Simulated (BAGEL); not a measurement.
**GaHClOF (SMILES [OH][Ga]([F])[Cl]): B3LYP/6-31G(d) (density fitting with qzvpp-jkfit, spherical functions)**

Aim: the energy change on altering one bond length of GaHClOF at B3LYP/6-31G* (density fitting with qzvpp-jkfit, spherical functions), from 2 runs. 

The results are computed with BAGEL 1.2.2.

3 further runs of the same task are left out: 1 that didn't finish, 2 set aside as unsound or not needed.

**1. Starting point**

GaHClOF: 5 atoms, total charge 0, spin state singlet. As SMILES, `[OH][Ga]([F])[Cl]`. The coordinates come from a PBE0-D4/def2-TZVP relaxation. This is one conformer, not always the lowest.

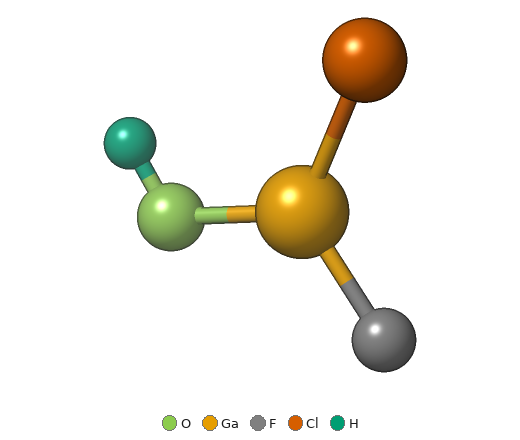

The structure, seen from a chosen angle (oxygen green, gallium amber, fluorine grey, chlorine orange, hydrogen teal).

**2. A single-point energy at B3LYP/6-31G(d) (density fitting with qzvpp-jkfit, spherical functions)**

input.json reads:

```json
{ "bagel" : [

{
  "title" : "molecule",
  "basis" : "6-31gs.json",
  "df_basis" : "qzvpp-jkfit",
  "angstrom" : true,
  "geometry" : [
    { "atom" : "O", "xyz" : [      -0.411400,      -1.212900,       0.567400 ] },
    { "atom" : "Ga", "xyz" : [       0.024700,       0.194000,      -0.397200 ] },
    { "atom" : "F", "xyz" : [      -0.341800,       0.143700,      -2.089800 ] },
    { "atom" : "Cl", "xyz" : [       0.960300,       1.923100,       0.382300 ] },
    { "atom" : "H", "xyz" : [      -0.182000,      -1.121400,       1.495800 ] }
  ]
},

{
  "title" : "ks",
  "xc_func" : "b3lyp"
},

{
  "title" : "print",
  "file" : "orbitals.molden",
  "orbitals" : true
}

]}
```

The basis set 6-31G* is read from a file made from the Basis Set Exchange's data (not shown).

Started as:

```bash
$ BAGEL_NUM_THREADS=1 BAGEL input.json > input.out
```

The program printed:

```text
* using 1 threads per process

  ===============================================================
  ===============================================================

  *** Geometry ***

  { "atom" : "O", "xyz" : [     -0.777433,     -2.292049,      1.072231 ] },
  { "atom" : "Ga", "xyz" : [      0.046676,      0.366607,     -0.750599 ] },
  { "atom" : "F", "xyz" : [     -0.645908,      0.271554,     -3.949150 ] },
  { "atom" : "Cl", "xyz" : [      1.814704,      3.634132,      0.722442 ] },
  { "atom" : "H", "xyz" : [     -0.343930,     -2.119139,      2.826652 ] },

  Number of auxiliary basis functions:      566

  Since a DF basis is specified, we compute 2- and 3-index integrals:
    o Being stored without compression. Storage requirement is 0.029 GB

  Number of basis functions:       80
  Number of electrons      :       66

    * METHOD: MOLECULE                             0.35

  *** Kohn-Sham DFT ***

    * Removing 8121 points whose weight is below 1.00e-10
    * Grid points: 66409

  === Nuclear Repulsion ===
   365.1829676796

       - DIIS with orbital gradients will be used.

  === KS iteration (b3lyp / 6-31gs.json) ===
      0      -2477.64580020          0.13161761           0.37
      1      -2315.91974441          0.22200046           0.48
      2      -2465.24677325          0.15222965           0.33
      3      -2554.38430114          0.11226381           0.32
      4      -2559.68455346          0.04407793           0.33
      5      -2514.97068564          0.24995396           0.33
      6      -2509.14788947          0.21159626           0.33
      7      -2556.52819950          0.12886638           0.31
      8      -2558.55519219          0.06452459           0.32
      9      -2560.40104050          0.01704071           0.33
     10      -2560.44268476          0.01421409           0.32
     11      -2560.58461262          0.00405835           0.33
     12      -2560.58927187          0.00168149           0.33
     13      -2560.59085455          0.00028410           0.32
     14      -2560.59088431          0.00006670           0.32
     15      -2560.59088649          0.00002071           0.33
     16      -2560.59088668          0.00000387           0.32
     17      -2560.59088668          0.00000090           0.32
     18      -2560.59088668          0.00000068           0.32
     19      -2560.59088668          0.00000015           0.32
     20      -2560.59088668          0.00000004           0.32
     21      -2560.59088668          0.00000001           0.32
     22      -2560.59088668          0.00000001           0.33
    * SCF iteration converged.

    * Permanent dipole moment:
           (   -0.145121,     0.065430,    -0.860913) a.u.

    * METHOD: KS                                   8.00

    * METHOD: PRINT                                0.02

  ===============================================================
```

Run time: 8.7 s. Hardware: 1 thread of AMD EPYC 7B13 (Zen 3), shared host; peak memory 0.32 GiB.

**3. The distorted shape, same level**

input.json reads:

```json
{ "bagel": [

{
  "title": "molecule",
  "basis": "6-31gs.json",
  "df_basis": "qzvpp-jkfit",
  "angstrom": true,
  "geometry": [
    { "atom": "O", "xyz": [      -0.445812,      -1.226626,       0.428133 ] },
    { "atom": "Ga", "xyz": [      -0.009712,       0.180274,      -0.536467 ] },
    { "atom": "F", "xyz": [      -0.376212,       0.129974,      -2.229067 ] },
    { "atom": "Cl", "xyz": [       0.925888,       1.909374,       0.243033 ] },
    { "atom": "H", "xyz": [      -0.182000,      -1.121400,       1.495800 ] }
  ]
},

{
  "title": "ks",
  "xc_func": "b3lyp"
},

{
  "title": "print",
  "file": "orbitals.molden",
  "orbitals": true
}

]}
```

The basis set 6-31G* is read from a file made from the Basis Set Exchange's data (not shown).

Started as:

```bash
$ BAGEL_NUM_THREADS=1 BAGEL input.json > input.out
```

The program printed:

```text
* using 1 threads per process

  ===============================================================
  ===============================================================

  *** Geometry ***

  { "atom" : "O", "xyz" : [     -0.842463,     -2.317987,      0.809054 ] },
  { "atom" : "Ga", "xyz" : [     -0.018353,      0.340668,     -1.013776 ] },
  { "atom" : "F", "xyz" : [     -0.710938,      0.245615,     -4.212326 ] },
  { "atom" : "Cl", "xyz" : [      1.749675,      3.608194,      0.459266 ] },
  { "atom" : "H", "xyz" : [     -0.343930,     -2.119139,      2.826652 ] },

  Number of auxiliary basis functions:      566

  Since a DF basis is specified, we compute 2- and 3-index integrals:
    o Being stored without compression. Storage requirement is 0.029 GB

  Number of basis functions:       80
  Number of electrons      :       66

    * METHOD: MOLECULE                             0.36

  *** Kohn-Sham DFT ***

    * Removing 7963 points whose weight is below 1.00e-10
    * Grid points: 66567

  === Nuclear Repulsion ===
   364.2407574530

       - DIIS with orbital gradients will be used.

  === KS iteration (b3lyp / 6-31gs.json) ===
      0      -2477.86944376          0.13116181           0.37
      1      -2316.09689712          0.22232061           0.41
      2      -2465.38531129          0.15188463           0.32
      3      -2554.29550480          0.11196703           0.33
      4      -2559.58384770          0.04806252           0.35
      5      -2513.29056745          0.24987034           0.35
      6      -2508.39436642          0.20885721           0.31
      7      -2550.98045774          0.18060716           0.31
      8      -2558.36502788          0.06760528           0.31
      9      -2560.26356265          0.02377118           0.31
     10      -2560.38949801          0.01573761           0.32
     11      -2560.55770640          0.00756453           0.31
     12      -2560.57581187          0.00206004           0.32
     13      -2560.57851732          0.00057153           0.32
     14      -2560.57864844          0.00007627           0.32
     15      -2560.57865076          0.00003643           0.32
     16      -2560.57865119          0.00001684           0.32
     17      -2560.57865133          0.00000347           0.33
     18      -2560.57865133          0.00000308           0.32
     19      -2560.57865134          0.00000056           0.33
     20      -2560.57865134          0.00000040           0.33
     21      -2560.57865134          0.00000004           0.32
     22      -2560.57865134          0.00000002           0.31
     23      -2560.57865134          0.00000001           0.31
    * SCF iteration converged.

    * Permanent dipole moment:
           (   -0.144919,     0.088369,    -0.910755) a.u.

    * METHOD: KS                                   8.24

    * METHOD: PRINT                                0.02

  ===============================================================
```

Run time: 9 s. Hardware: 1 thread of AMD EPYC 7B13 (Zen 3), shared host; peak memory 0.32 GiB.

**4. Results**

At B3LYP/6-31G* (density fitting with qzvpp-jkfit, spherical functions):

| quantity | value |
| --- | --- |
| first shape: total energy | -2560.59089 Eh |
| first shape: dipole moment | 2.23 D |
| first shape: HOMO energy | -9.20 eV |
| first shape: LUMO energy | -2.04 eV |
| first shape: HOMO–LUMO gap | 7.16 eV |
| distorted shape: total energy | -2560.57865 Eh |
| distorted shape: dipole moment | 2.35 D |
| distorted shape: HOMO energy | -9.11 eV |
| distorted shape: LUMO energy | -2.10 eV |
| distorted shape: HOMO–LUMO gap | 7.01 eV |
| energy change with the O1–H5 bond stretched from 0.961 to 1.105 Å | 0.333 eV |

In words: With the O1–H5 bond stretched from 0.961 to 1.105 Å the energy rises by 0.33 eV (7.7 kcal/mol). The first shape isn't relaxed at this level, so the change isn't measured from a minimum.
